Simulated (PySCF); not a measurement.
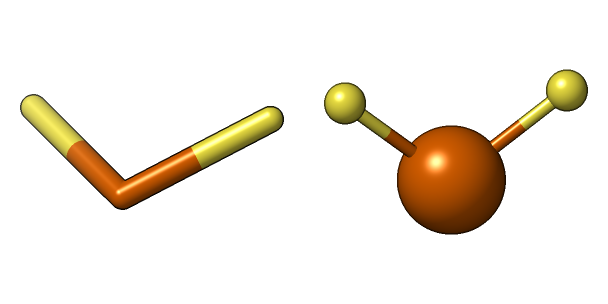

The same structure drawn twice, from different directions. Colours: actinium orange, hydrogen yellow.

State: charge +1, singlet. The geometry was computed by an optimisation with PBE0/RSC97/def2-TZVP with core potentials.

What does the picture show?

It has 3 atoms: 1 actinium and 2 hydrogen (AcH2(+)). This geometry has C2v symmetry. Coordination: 1 Ac bent.

The search tried a few shapes and spins; others may lie lower.

Timing: the calculation behind this (3 atoms in its input) needed 18 s (wall time) on 4 threads (processor not recorded).
